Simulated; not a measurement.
## Single-point calculation, with input and output: SrCl2

SrCl2 (R3m, 3 atoms in the cell), computed with DFT, HSE06, plane waves, PAW (unnamed code).

The structure was built on a prototype by a generator. The run did not end well. The geometry comes from this level: r2scan-rvv10 (a point of a series of strains). It belongs to a series of runs on one base structure; here: biaxial_xy strain +2.4%.

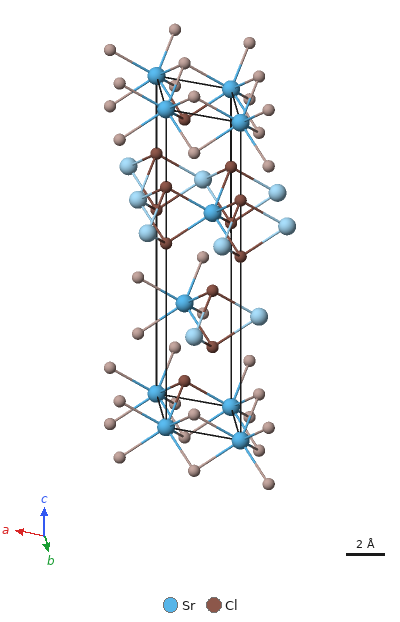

Figure 1. The structure (ball-and-stick view of the cell 3 times as large as that of the calculation, set on its symmetry axes, seen at an oblique angle; neighbours outside the cell are drawn fainter).

The input:
```yaml
crystal:
  lattice:
    - [2.1353844527, 1.2328647886, 6.1350485022]
    - [-2.1353844527, 1.2328647886, 6.1350485022]
    - [0.0, -2.4657295772, 6.1350485022]
  atoms:
    - { symbol: Sr, position: [0.0002634319, 0.0002634319, 0.0002634319] }
    - { symbol: Cl, position: [0.4217188908, 0.4217188908, 0.4217188908] }
    - { symbol: Cl, position: [0.2446843439, 0.2446843439, 0.2446843439] }
kpoints:
  mp_grid: { grid: [6, 6, 6] }
  band_path:
    path:
      - [0.0, 0.0, 0.0]
      - [-0.5, -0.5, -0.5]
      - [-0.5, -0.192351301, -0.807648699]
      - [-0.192351301, 0.192351301, -0.5]
      - [0.0, 0.0, -0.5]
      - [0.0, 0.3461756505, -0.3461756505]
      - [-0.3461756505, 0.0, -0.6538243495]
      - [-0.5, 0.0, -0.5]
    npoints: 1
hamiltonian:
  xc: hse06
scf:
  occupations: { method: fixed }
  n_extra_bands: 4
output:
  forces: true
  stress: true
  eigenvalues: true
```

Hardware: 4 threads of an x86-64 CPU, shared host.

Launch command:
```bash
dft run input.yaml --threads 4 --pin off --max-ram 3686MiB --backend cpu --events-out ev --progress --plain --runs-dir out
```

The program's output:
```
Warning: output.stress: scf.convergence.dr2_threshold = 1e-7 eV (the SCF's general default) is looser than the 3e-10 eV advised for a printed stress (1e-10 eV for each atom of the cell: 3). What an SCF threshold leaves in a stress goes as its square root, and in the free energy as the threshold itself, and one threshold admits the most on a small cell: of the crystals measured, under no hybrid functional and no lock of the moments, on runs that ended without the residual-converged pass, on stresses that held no estimate of that error, the worst erred by over 100 MPa in a component at 1e-7 eV an atom and by under 5 at 1e-10. Set scf.convergence.dr2_threshold to 3e-10 eV or tighter. The threshold is an SCF's pass mark: one that does not reach it within its budget of iterations ends unconverged, or closes short of it on a stop that the run arms, and scf.convergence.dr2_threshold's page says what that costs each kind of run
Warning: output.stress: scf.exx.energy_threshold = 1e-6 eV is looser than the 3e-8 eV advised for a stress under a hybrid functional (1e-8 eV for each atom of the cell: 3). Every SCF of the exchange loop can meet its threshold on dr2 while the loop round them stops early: no threshold on dr2 bounds what that leaves in the stress. Set scf.exx.energy_threshold to 3e-8 eV or tighter. The threshold is the loop's pass mark: a loop that does not reach it within its budget of cycles ends unconverged, and scf.exx.energy_threshold's page has the law
basis.fft_grid_basis auto: the FFT boxes are laid along the combinations [[1, 0, -1], [0, 1, -1], [0, 0, 1]] of the cell's own vectors, 4.271, 4.271 and 6.612 Å long. The dense box has 30×30×45 points. Along the cell's own vectors, as sized, it would have 45×45×45, 2.25 times as many. Of the 6 symmetry operations that the crystal satisfies within crystal.symmetry.tolerance (time reversal apart; of a slab, those that keep its plane) the dense box along the cell's own vectors carries 6, and the one as laid loses 4 of those. basis.fft_grid_basis: typed keeps the cell's own vectors: state it where this run's energies or levels are differenced outside the engine with another run's, or held beside a run that keeps those vectors.
scf.n_extra_bands = 4 over 12 filled bands (N_el = 24.0): the run solves 16 bands
Engine: dft, x86_64-unknown-linux-gnu
Pseudopotentials: kind: paw
Pseudopotential: Sr, paw, valence charge 10, recommended cutoff 420 eV (normal), Sr.paw
Pseudopotential: Cl, paw, valence charge 7, recommended cutoff 420 eV (normal), Cl.paw
Functional definition: HSE06
  parameter a = 0.25
  parameter omega = 0.11/bohr
  exchange = pbe_x - a*pbe_x_sr(omega) + a*exact_x_sr(omega)
  correlation = pbe_c
davidson cushion auto → on  (no smearing: the cushion is to keep the highest requested band from converging to the state above it; pin scf.eigensolver.cushion to override)
Crystal: 3 atoms, lattice volume = 96.908 Å³
Basis set: ecut = 420 eV, 1851 PW (Γ), FFT grids on a1−a3, a2−a3, a3, exchange–correlation on 60×60×90 points (8 copies of the dense FFT grid, shifted against one another)
Bands: 16, of which v1, the nominal top of the filled ones, is band 12 counted from 1 (11 counted from 0)
Symmetry: 6 space group operations
Space group: R3m (ITA 160), of the structure as read, at distance tolerance 4.6e-5 Å
k-points: 32 of 216 (time reversal used)
Non-local potential: Sr, projectors of the file, l = 0: 3, l = 1: 2, l = 2: 2
Non-local potential: Cl, projectors of the file, l = 0: 2, l = 1: 2, l = 2: 2
PAW form: soft (Blöchl's): semilocal exchange-correlation on the pseudo side does not see the compensation charge
PAW frozen core: Sr, regenerated for the run's functional, and the local potential with it (the file was generated under x = pbe(κ = 0.804, μ = 0.2195149727645171), c = pbe(β = 0.06672455060314922))
PAW frozen core: Cl, regenerated for the run's functional, and the local potential with it (the file was generated under x = pbe(κ = 0.804, μ = 0.2195149727645171), c = pbe(β = 0.06672455060314922))
PAW one-centre angular grid: Sr, 110 points (default); XC on 64 Gauss nodes
PAW one-centre angular grid: Cl, 110 points (default); XC on 64 Gauss nodes
Initial density: superposition of atomic densities (neutral atoms: chi_scale 0, normalization atom), corrected by the library's trained network
Initial wavefunctions: pseudopotential atomic-orbital guess
Functional: x = pbe(κ = 0.804, μ = 0.2195149727645171), c = pbe(β = 0.06672455060314922), warm-up for x = pbe(κ = 0.804, μ = 0.2195149727645171) + 0.25 (exact − pbe) at short range (hse, ω = 0.20786987370883472 Å⁻¹), c = pbe(β = 0.06672455060314922); HSE06 as pw.x's `hse` composes it (authors' and Libxc's form: `xc: wpbeh`)
SCF iter   1: F=—  HF=-5710.119422 eV  |F-HF|=—  |Δ(HF+E_count)|=         —  Δρ=1.09e-3  dr2=1.45e-3  ethr=1.77e-3  ⟨swp⟩=2.0  Hψ=3943  notcnv=0
preconditioner: auto → none  [insulator: Δε(μ)=4.134 eV  Ē_g=13.620 eV  n_scr=16 (ndim 8)  ℏωp=17.7 eV  f_vac=0.102]
SCF iter   2: F=-5710.119422 eV  HF=-5710.119426 eV  |F-HF|=4.01e-6  |Δ(HF+E_count)|=   4.64e-6  Δρ=4.68e-4  dr2=2.10e-4  ethr=6.03e-6  ⟨swp⟩=4.3  Hψ=1599  notcnv=0
SCF 1 stopped early in 2 iterations: F = -5710.119422 eV  dr2 = 2.10e-4
  greatest PAW one-centre occupation: 0.986 electrons in one spin orbital (limit 2), on the Sr atom at site 0 (counted from 0), in its partial waves of l = 0
Initial density: handed on by an earlier stage of this run
Initial wavefunctions: those handed on with the density
Functional: x = pbe(κ = 0.804, μ = 0.2195149727645171) + 0.25 (exact − pbe) at short range (hse, ω = 0.20786987370883472 Å⁻¹), c = pbe(β = 0.06672455060314922); HSE06 as pw.x's `hse` composes it (authors' and Libxc's form: `xc: wpbeh`)
Exchange kernel: α = 0.2500, screened, ω = 0.2079 Å⁻¹, Wigner–Seitz truncation, v(0) = 1046.8774 eV·Å³, q-mesh 6×6×6, nearest image of the exchange supercell L = 25.62 Å, pair-density grid 25×25×45, without the augmentation charges, whose exchange is taken in its separable form by FFT convolution over the k-point mesh (the finest that the files' search goes to), smooth part of the exact exchange by density-matrix convolution
Frozen-core exchange: fock
SCF iter   1: F=—  HF=-5714.268775 eV  |F-HF|=—  |Δ(HF+E_count)|=         —  Δρ=2.94e-3  dr2=1.34e-2  ethr=8.73e-6  ⟨swp⟩=7.2  Hψ=2482  notcnv=0
preconditioner: auto → none  [insulator: Δε(μ)=5.414 eV  Ē_g=15.574 eV  n_scr=16 (ndim 8)  ℏωp=17.7 eV  f_vac=0.102]
SCF iter   2: F=—  HF=-5714.264326 eV  |F-HF|=—  |Δ(HF+E_count)|=   4.45e-3  Δρ=1.49e-3  dr2=1.74e-3  ethr=8.73e-6  ⟨swp⟩=4.1  Hψ=1772  notcnv=0
SCF iter   3: F=—  HF=-5714.267873 eV  |F-HF|=—  |Δ(HF+E_count)|=   3.55e-3  Δρ=7.75e-4  dr2=5.11e-4  ethr=5.95e-6  ⟨swp⟩=4.0  Hψ=1476  notcnv=0
iter 4 solved again at ethr=1.90e-7 eV; its pass at ethr=2.07e-6 eV (dr2=4.56e-5 eV) is discarded
SCF iter   4: F=—  HF=-5714.267738 eV  |F-HF|=—  |Δ(HF+E_count)|=   1.35e-4  Δρ=2.51e-4  dr2=6.11e-5  ethr=1.90e-7  ⟨swp⟩=2.1  Hψ=2439  notcnv=0
SCF iter   5: F=—  HF=-5714.267730 eV  |F-HF|=—  |Δ(HF+E_count)|=   8.46e-6  Δρ=2.50e-5  dr2=7.29e-6  ethr=1.90e-7  ⟨swp⟩=3.7  Hψ=1319  notcnv=0
SCF iter   6: F=—  HF=-5714.267799 eV  |F-HF|=—  |Δ(HF+E_count)|=   6.90e-5  Δρ=5.99e-5  dr2=7.92e-6  ethr=3.55e-9  ⟨swp⟩=5.5  Hψ=2128  notcnv=0  defer=1
SCF iter   7: F=-5714.267796 eV  HF=-5714.267796 eV  |F-HF|=1.19e-7  |Δ(HF+E_count)|=   2.65e-6  Δρ=8.07e-6  dr2=1.47e-7  ethr=3.55e-9  ⟨swp⟩=4.3  Hψ=1706  notcnv=0
SCF 2 stopped early in 7 iterations: F = -5714.267796 eV  dr2 = 1.47e-7
  Residual-converged pass: ⟨swp⟩=4.0  Hψ=1520  notcnv=0  max |occ|·‖R‖ = 6.3e-6 eV (tolerance 6.7e-6 eV)  dr2=1.44e-7  dr2_onsite=1.98e-9  max |Δocc| = 0.0e0
  greatest PAW one-centre occupation: 0.987 electrons in one spin orbital (limit 2), on the Sr atom at site 0 (counted from 0), in its partial waves of l = 0
hybrid outer 1: dexx = +4.392e-3 eV, tail = 5.18e-6 eV
Exchange kernel: α = 0.2500, screened, ω = 0.2079 Å⁻¹, Wigner–Seitz truncation, v(0) = 1046.8774 eV·Å³, q-mesh 6×6×6, nearest image of the exchange supercell L = 25.62 Å, pair-density grid 25×25×45, without the augmentation charges, whose exchange is taken in its separable form by FFT convolution over the k-point mesh (the finest that the files' search goes to), smooth part of the exact exchange by density-matrix convolution
Frozen-core exchange: fock
SCF iter   1: F=—  HF=-5714.267776 eV  |F-HF|=—  |Δ(HF+E_count)|=         —  Δρ=2.30e-5  dr2=2.77e-7  ethr=1.08e-7  ⟨swp⟩=3.8  Hψ=1414  notcnv=0
preconditioner: auto → none  [insulator: Δε(μ)=5.374 eV  Ē_g=15.544 eV  n_scr=16 (ndim 8)  ℏωp=17.7 eV  f_vac=0.110]
SCF iter   2: F=—  HF=-5714.267776 eV  |F-HF|=—  |Δ(HF+E_count)|=   4.86e-8  Δρ=1.07e-5  dr2=3.44e-8  ethr=9.85e-10  ⟨swp⟩=3.9  Hψ=1642  notcnv=0  defer=1
SCF iter   3: F=—  HF=-5714.267776 eV  |F-HF|=—  |Δ(HF+E_count)|=   4.26e-8  Δρ=3.07e-6  dr2=8.00e-9  ethr=1.20e-10  ⟨swp⟩=4.9  Hψ=1807  notcnv=0  defer=40
SCF iter   4: F=-5714.267776 eV  HF=-5714.267776 eV  |F-HF|=2.73e-11  |Δ(HF+E_count)|=   2.94e-9  Δρ=2.64e-7  dr2=9.85e-11  ethr=3.08e-11  ⟨swp⟩=3.4  Hψ=1493  notcnv=0  defer=6
SCF 3 converged in 4 iterations: F = -5714.267776 eV  dr2 = 9.85e-11
  Residual-converged pass: ⟨swp⟩=3.2  Hψ=1401  notcnv=0  max |occ|·‖R‖ = 5.4e-7 eV (tolerance 5.4e-7 eV)  dr2=1.02e-10  dr2_onsite=4.17e-12  max |Δocc| = 0.0e0
```

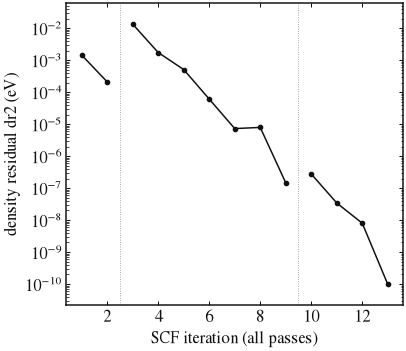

Figure 2. Convergence of the self-consistent field: density residual dr2 against the SCF iteration. The run starts with a semilocal functional; after that each stretch between dotted lines is one SCF of the hybrid functional between two exact rebuilds of the exchange operator by the outer loop. Early passes are stopped at a loose threshold. The passes take 2, 7 and 4 iterations.

```
hybrid outer 2: dexx = +8.745e-8 eV, tail = 2.26e-9 eV, Δε = 6.18e-4 eV (about 1.25e-5 eV left of the loop's levels), ΔF = 5.40e-3 eV/Å (tail 5.23e-4)
the search or the solves at the SCF's close seem to have found levels that the self-consistency loop had missed (the run counts 2). By its estimate they hold under 1e-12 electrons; where the run keeps them, the occupations were computed again with them
NSCF: frozen V_eff on 8 k-points
```

Outcome:

```tsv
quantity	value
outcome	stopped at the time limit
space group (tolerance 0.01 Å)	R3m (160)
wall time	3.7 min (CPU time 12 min)
peak memory	2.8 GiB
```

Diagnosis:

The run was cut off by its time limit, so the output is incomplete. Warnings of the run: the exchange loop's threshold is looser than advised for the stress; the SCF threshold is looser than advised for the printed stress.
